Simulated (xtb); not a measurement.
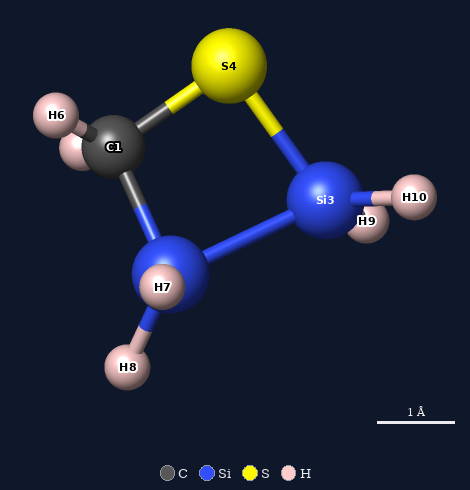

Fig. 1: The input geometry (ball-and-stick view, seen at a tilt; atoms are numbered from 1 in the order of the input). Bond lengths as drawn: C–H 1.09 Å, C–S 1.84 Å, C–Si 1.90 Å, H–Si 1.49 Å, Si–Si 2.32 Å and S–Si 2.16 Å.

**CH6SSi2: geometry relaxation (part 1 of 4)**

The run: geometry relaxation of CH6SSi2. Method and program: GFN2-xTB (xtb 6.7.1 later snapshot).

The geometry comes from this level: PBE0-D4/def2-TZVP.

**Input (start.xyz)**
```
10

C     -0.57670000     1.26210000     0.09330000
Si    -0.83130000    -0.52010000    -0.51030000
Si     1.32430000    -0.85530000     0.27960000
S      0.83050000     1.00830000     1.25390000
H     -0.28270000     1.95130000    -0.69950000
H     -1.41960000     1.69140000     0.63640000
H     -1.83990000    -1.21200000     0.33610000
H     -1.21880000    -0.67720000    -1.94060000
H      2.45820000    -0.74970000    -0.68060000
H      1.63900000    -1.95020000     1.23460000
```

Command:
```bash
xtb start.xyz -o vtight > start.out 2> xtb.err
```

**The program's output**
```
* xtb version 6.7.1
   ID    Z sym.   atoms
    1    6 C      1
    2   14 Si     2, 3
    3   16 S      4
    4    1 H      5-10

           -------------------------------------------------
          |                Calculation Setup                |
           -------------------------------------------------

          program call               : xtb start.xyz -o vtight
          coordinate file            : start.xyz
          omp threads                :                     1

molecular fragmentation (1/2 indicates fragments):
1111111211
# atoms in fragment 1/2:     9     1
 fragment masses (1/2) :      105.29        1.01
CMA distance (Bohr)    :   5.395
constraining FC (au)   :  0.0500

           -------------------------------------------------
          |                 G F N 2 - x T B                 |
           -------------------------------------------------

      * Hamiltonian:
        H0-scaling (s, p, d)           1.850000    2.230000    2.230000
        zeta-weighting                 0.500000
      * Dispersion:
        s8                             2.700000
        a1                             0.520000
        a2                             5.000000
        s9                             5.000000
      * Repulsion:
        kExp                           1.500000    1.000000
        rExp                           1.000000
      * Coulomb:
        alpha                          2.000000
        third order                    shell-resolved
        anisotropic                    true
        a3                             3.000000
        a5                             4.000000
        cn-shift                       1.200000
        cn-exp                         4.000000
        max-rad                        5.000000

          ...................................................
          :                      SETUP                      :
          :.................................................:
          :  # basis functions                  40          :
          :  # atomic orbitals                  37          :
          :  # shells                           17          :
          :  # electrons                        24          :
          :  max. iterations                   250          :
          :  Hamiltonian                  GFN2-xTB          :
          :  restarted?                      false          :
          :  GBSA solvation                  false          :
          :  PC potential                    false          :
          :  electronic temp.          300.0000000     K    :
          :  accuracy                    1.0000000          :
          :  -> integral cutoff          0.2500000E+02      :
          :  -> integral neglect         0.1000000E-07      :
          :  -> SCF convergence          0.1000000E-05 Eh   :
          :  -> wf. convergence          0.1000000E-03 e    :
          :  Broyden damping             0.4000000          :
          :  net charge                          0          :
          :  unpaired electrons                  0          :
          ...................................................

 iter      E             dE          RMSdq      gap      omega  full diag
   1    -11.8558776 -0.118559E+02  0.826E+00    3.76       0.0  T
   2    -11.9793811 -0.123504E+00  0.285E+00    3.31       1.0  T
   3    -11.9819130 -0.253188E-02  0.258E+00    3.64       1.0  T
   4    -11.9834017 -0.148876E-02  0.930E-01    3.55       1.0  T
   5    -11.9832340  0.167760E-03  0.882E-01    3.53       1.0  T
   6    -11.9841361 -0.902116E-03  0.431E-01    3.56       1.0  T
   7    -11.9843030 -0.166901E-03  0.207E-01    3.53       1.0  T
   8    -11.9843490 -0.460773E-04  0.637E-02    3.52       1.0  T
   9    -11.9843483  0.718512E-06  0.396E-02    3.53       1.0  T
  10    -11.9843510 -0.271625E-05  0.593E-03    3.52       5.3  T
  11    -11.9843511 -0.252399E-07  0.277E-03    3.52      11.4  T
  12    -11.9843511 -0.133309E-07  0.134E-03    3.53      23.6  T
  13    -11.9843511 -0.976469E-09  0.423E-04    3.53      74.7  T
  14    -11.9843511 -0.108784E-09  0.103E-04    3.53     307.6  T

   *** convergence criteria satisfied after 14 iterations ***

         #    Occupation            Energy/Eh            Energy/eV
      -------------------------------------------------------------
         1        2.0000           -0.7818160             -21.2743
       ...           ...                  ...                  ...
         6        2.0000           -0.4663134             -12.6890
         7        2.0000           -0.4452780             -12.1166
         8        2.0000           -0.4393373             -11.9550
         9        2.0000           -0.4371399             -11.8952
        10        2.0000           -0.3947395             -10.7414
        11        2.0000           -0.3725940             -10.1388
        12        2.0000           -0.3577123              -9.7338 (HOMO)
        13                         -0.2281677              -6.2088 (LUMO)
        14                         -0.2190039              -5.9594
        15                         -0.2115739              -5.7572
        16                         -0.1802612              -4.9052
        17                         -0.1653178              -4.4985
       ...                                ...                  ...
        37                          0.9016267              24.5345
      -------------------------------------------------------------
                  HL-Gap            0.1295447 Eh            3.5251 eV
             Fermi-level           -0.2929400 Eh           -7.9713 eV

 SCC (total)                   0 d,  0 h,  0 min,  0.008 sec
 SCC setup                      ...        0 min,  0.000 sec (  0.980%)
 Dispersion                     ...        0 min,  0.000 sec (  0.567%)
 classical contributions        ...        0 min,  0.000 sec (  0.114%)
 integral evaluation            ...        0 min,  0.001 sec ( 12.709%)
 iterations                     ...        0 min,  0.005 sec ( 61.554%)
 molecular gradient             ...        0 min,  0.002 sec ( 22.882%)
 printout                       ...        0 min,  0.000 sec (  0.982%)

         :::::::::::::::::::::::::::::::::::::::::::::::::::::
         ::                     SUMMARY                     ::
         :::::::::::::::::::::::::::::::::::::::::::::::::::::
         :: total energy             -11.888593693642 Eh    ::
         :: gradient norm              0.033721411951 Eh/a0 ::
         :: HOMO-LUMO gap              3.525089807960 eV    ::
         ::.................................................::
         :: SCC energy               -11.984343266684 Eh    ::
         :: -> isotropic ES            0.029161833913 Eh    ::
         :: -> anisotropic ES         -0.000968339455 Eh    ::
         :: -> anisotropic XC          0.005255428995 Eh    ::
         :: -> dispersion             -0.007672401940 Eh    ::
         :: repulsion energy           0.095749573042 Eh    ::
         :: add. restraining           0.000000000000 Eh    ::
         :: total charge              -0.000000000000 e     ::
         :::::::::::::::::::::::::::::::::::::::::::::::::::::

      -----------------------------------------------------------
     |                   =====================                   |
     |                        A N C O P T                        |
     |                   =====================                   |
     |               Approximate Normal Coordinate               |
     |                Rational Function Optimizer                |
      -----------------------------------------------------------

          ...................................................
          :                      SETUP                      :
          :.................................................:
          :   optimization level         verytight          :
          :   max. optcycles                   200          :
          :   ANC micro-cycles                  20          :
          :   degrees of freedom                24          :
          :.................................................:
          :   RF solver                   davidson          :
          :   write xtbopt.log                true          :
          :   linear?                        false          :
          :   energy convergence         0.1000000E-06 Eh   :
          :   grad. convergence          0.2000000E-03 Eh/α :
          :   maximum RF displ.          1.0000000          :
          :   Hlow (freq-cutoff)         0.1000000E-01      :
          :   Hmax (freq-cutoff)         5.0000000          :
          :   S6 in model hess.         20.0000000          :
          ...................................................

generating ANC from exact Hessian ...
Using Lindh-Hessian (1995)
 Shifting diagonal of input Hessian by    8.9690497553396760E-003
 Lowest  eigenvalues of input Hessian
    0.000000    0.000000    0.000000    0.000000    0.000000    0.000000
    0.010000    0.010534    0.012299    0.013289    0.016119    0.017963
    0.019392    0.021190    0.025003    0.034193    0.049130    0.068609
 Highest eigenvalues
    0.465113    0.522720    0.537638    0.779754    1.016338    1.046916

........................................................................
.............................. CYCLE    1 ..............................
........................................................................

 iter      E             dE          RMSdq      gap      omega  full diag
   1    -11.9843511 -0.119844E+02  0.626E-05    3.53       0.0  T
   2    -11.9843511 -0.168754E-11  0.365E-05    3.53     867.3  T
   3    -11.9843511  0.442313E-12  0.330E-05    3.53     959.5  T
     SCC iter.                  ...        0 min,  0.001 sec
     gradient                   ...        0 min,  0.002 sec
 * total energy  :   -11.8885937 Eh     change       -0.1449507E-11 Eh
   gradient norm :     0.0337213 Eh/α   predicted     0.0000000E+00 (-100.00%)
   displ. norm   :     0.4267973 α      lambda       -0.6921550E-02
   maximum displ.:     0.2859311 α      in ANC's #3, #6, #4, ...

........................................................................
.............................. CYCLE    2 ..............................
........................................................................

 iter      E             dE          RMSdq      gap      omega  full diag
   1    -11.9881679 -0.119882E+02  0.128E+00    3.32       0.0  T
   2    -11.9883574 -0.189539E-03  0.770E-01    3.22       1.0  T
   3    -11.9882042  0.153273E-03  0.420E-01    3.20       1.0  T
   4    -11.9884373 -0.233149E-03  0.150E-01    3.17       1.0  T
   5    -11.9884229  0.144099E-04  0.101E-01    3.17       1.0  T
   6    -11.9884417 -0.187919E-04  0.466E-02    3.18       1.0  T
   7    -11.9884431 -0.135835E-05  0.191E-02    3.18       1.7  T
   8    -11.9884433 -0.261154E-06  0.533E-03    3.18       5.9  T
   9    -11.9884433 -0.123745E-07  0.257E-03    3.18      12.3  T
  10    -11.9884433 -0.140113E-08  0.835E-04    3.18      37.9  T
  11    -11.9884433 -0.102288E-09  0.517E-04    3.18      61.2  T
     SCC iter.                  ...        0 min,  0.003 sec
     gradient                   ...        0 min,  0.002 sec
 * total energy  :   -11.8909549 Eh     change       -0.2361234E-02 Eh
   gradient norm :     0.0221182 Eh/α   predicted    -0.4091175E-02 (  73.26%)
   displ. norm   :     0.1985272 α      lambda       -0.2331592E-02
   maximum displ.:     0.1063496 α      in ANC's #1, #10, #4, ...

........................................................................
.............................. CYCLE    3 ..............................
........................................................................

 iter      E             dE          RMSdq      gap      omega  full diag
   1    -11.9908690 -0.119909E+02  0.539E-01    3.16       0.0  T
   2    -11.9908901 -0.211013E-04  0.340E-01    3.19       1.0  T
   3    -11.9908712  0.188564E-04  0.116E-01    3.18       1.0  T
   4    -11.9908979 -0.266820E-04  0.676E-02    3.19       1.0  T
   5    -11.9909000 -0.211779E-05  0.258E-02    3.19       1.2  T
   6    -11.9909006 -0.556613E-06  0.188E-02    3.19       1.7  T
   7    -11.9909010 -0.405865E-06  0.973E-03    3.19       3.3  T
   8    -11.9909011 -0.854866E-07  0.346E-03    3.19       9.1  T
   9    -11.9909011 -0.112969E-07  0.614E-04    3.19      51.5  T
  10    -11.9909011 -0.596785E-10  0.414E-04    3.19      76.4  T
     SCC iter.                  ...        0 min,  0.003 sec
     gradient                   ...        0 min,  0.002 sec
 * total energy  :   -11.8918360 Eh     change       -0.8811007E-03 Eh
   gradient norm :     0.0101729 Eh/α   predicted    -0.1211743E-02 (  37.53%)
   displ. norm   :     0.1496647 α      lambda       -0.6165886E-03
   maximum displ.:     0.1052969 α      in ANC's #1, #2, #3, ...

........................................................................
.............................. CYCLE    4 ..............................
........................................................................

 iter      E             dE          RMSdq      gap      omega  full diag
   1    -11.9929080 -0.119929E+02  0.324E-01    3.25       0.0  T
   2    -11.9929142 -0.617380E-05  0.216E-01    3.26       1.0  T
   3    -11.9929109  0.323924E-05  0.651E-02    3.27       1.0  T
   4    -11.9929151 -0.423625E-05  0.367E-02    3.27       1.0  T
   5    -11.9929171 -0.193238E-05  0.149E-02    3.27       2.1  T
   6    -11.9929172 -0.115009E-06  0.843E-03    3.27       3.8  T
   7    -11.9929172 -0.442022E-07  0.265E-03    3.27      11.9  T
   8    -11.9929172 -0.474692E-08  0.243E-03    3.27      13.0  T
   9    -11.9929172 -0.254443E-08  0.604E-04    3.27      52.4  T
  10    -11.9929172 -0.925517E-10  0.219E-04    3.27     144.5  T
     SCC iter.                  ...        0 min,  0.003 sec
     gradient                   ...        0 min,  0.002 sec
 * total energy  :   -11.8922267 Eh     change       -0.3907165E-03 Eh
   gradient norm :     0.0037702 Eh/α   predicted    -0.3152017E-03 ( -19.33%)
   displ. norm   :     0.1934528 α      lambda       -0.3123386E-03
   maximum displ.:     0.1436076 α      in ANC's #1, #4, #2, ...

........................................................................
.............................. CYCLE    5 ..............................
........................................................................

 iter      E             dE          RMSdq      gap      omega  full diag
   1    -11.9926309 -0.119926E+02  0.299E-01    3.28       0.0  T
   2    -11.9926365 -0.556649E-05  0.182E-01    3.27       1.0  T
   3    -11.9926377 -0.127229E-05  0.557E-02    3.28       1.0  T
   4    -11.9926361  0.162569E-05  0.323E-02    3.27       1.0  T
   5    -11.9926384 -0.233363E-05  0.101E-02    3.28       3.1  T
   6    -11.9926384  0.318622E-08  0.730E-03    3.28       4.3  T
   7    -11.9926385 -0.377397E-07  0.305E-03    3.28      10.4  T
   8    -11.9926385 -0.830436E-08  0.154E-03    3.28      20.5  T
   9    -11.9926385 -0.843034E-09  0.399E-04    3.28      79.2  T
  10    -11.9926385 -0.359570E-10  0.165E-04    3.28     191.4  T
     SCC iter.                  ...        0 min,  0.003 sec
     gradient                   ...        0 min,  0.002 sec
 * total energy  :   -11.8924587 Eh     change       -0.2319578E-03 Eh
   gradient norm :     0.0040550 Eh/α   predicted    -0.1620128E-03 ( -30.15%)
   displ. norm   :     0.2456449 α      lambda       -0.2928419E-03
   maximum displ.:     0.1726088 α      in ANC's #1, #4, #2, ...

........................................................................
.............................. CYCLE    6 ..............................
........................................................................
```

Cost: the xtb run behind this (10 atoms in its input) needed 0.13 s of wall time on one thread of Arm Neoverse V1. The host was shared with other jobs.
